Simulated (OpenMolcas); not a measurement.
**CH4AlNO (SMILES C1[NH][AlH][O]1): methods side by side**

CH4AlNO has 8 atoms, charge 0, and is taken as a singlet. SMILES: `C1[NH][AlH][O]1`. Geometry: relaxed at PBE0-D4/def2-TZVP.

Each level gives the dipole moment (D). The values are calculated.

| level | kind | program | value (D) | CPU time |
| --- | --- | --- | --- | --- |
| HF/def2-SVPD | Hartree–Fock | OpenMolcas | 2.19 | 17 s |
| SVWN5/def2-SVPD | LDA | OpenMolcas | 1.95 | 35 s |
| PBE/def2-SVPD | GGA | OpenMolcas | 1.91 | 50 s |
| revPBE/def2-SVPD | GGA | OpenMolcas | 1.90 | 49 s |
| TPSS/def2-SVPD | meta-GGA | OpenMolcas | 1.90 | 61 s |
| r2SCAN/def2-SVPD | meta-GGA | OpenMolcas | 1.95 | 57 s |
| B3LYP/def2-SVPD | global hybrid | OpenMolcas | 2.00 | 45 s |
| M06-2X/def2-SVPD | hybrid meta-GGA | OpenMolcas | 2.02 | 57 s |

The values span 1.90 to 2.19 D. Magnitudes only. CPU times are rough (shared hosts).

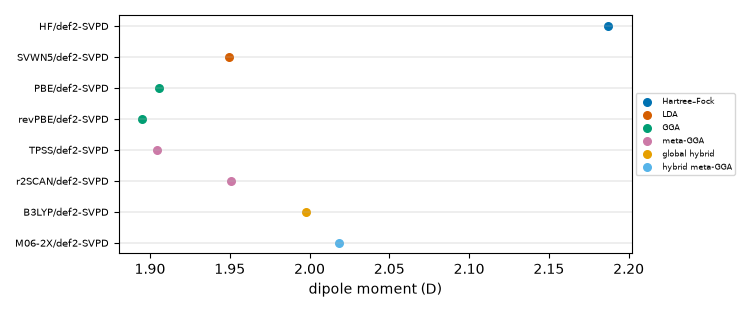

The values of the table, level by level.

Hardware used for the timed runs behind this: one thread of Intel Xeon 6975P-C (Granite Rapids). The machines were shared with other jobs.
